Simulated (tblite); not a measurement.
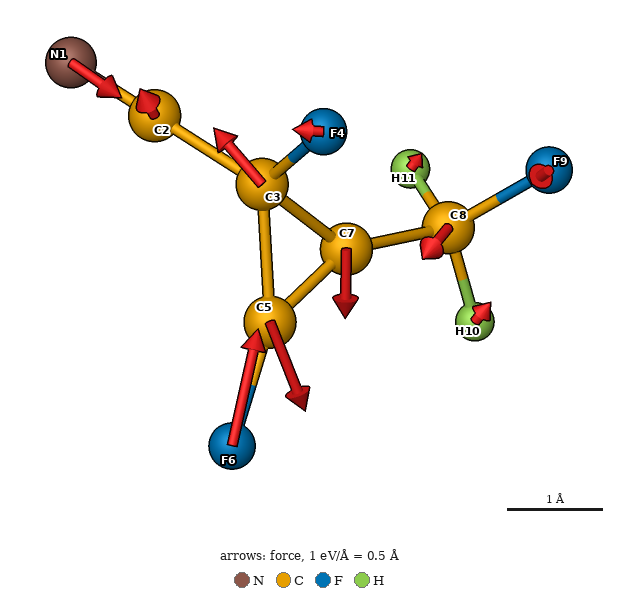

Starting geometry of C5H2F3N with the computed forces as red arrows. A ball-and-stick model, seen at a tilt.

Computed with tblite, GFN2-xTB geometry optimisation, gas phase. 

> Is this structure relaxed? If not, where do the atoms go?

It isn't relaxed: the largest force vector, on F6, is 2.56 eV/Å. The final displacements have little in common with the starting forces (cosine between the two patterns 0.18). F9 moves most after the best rigid fit: 1.72 Å. By element the largest moves are F 1.72 Å, H 1.56 Å, N 0.57 Å, C 0.30 Å. Among the contacts that change: C5–F6 1.382 → 1.306 Å, C2–C3 1.470 → 1.431 Å, C3–C7 1.485 → 1.523 Å, C7–C8 1.503 → 1.471 Å. Bond angles that change, for instance: C3–C5–F6 152.1° → 144.0°, C2–C3–C7 114.7° → 122.1°, C2–C3–F4 118.9° → 112.7°. Among other motions, torsion angles change about C7–C8 by about 100°. The energy falls by 39.0 kJ/mol in 148 geometry steps.

The GFN2-xTB geometry optimisation behind this (11 atoms in its input) needed 0.73 s on one thread of Arm Neoverse V1, with a peak memory of 0.23 GiB. The host was shared with other jobs.
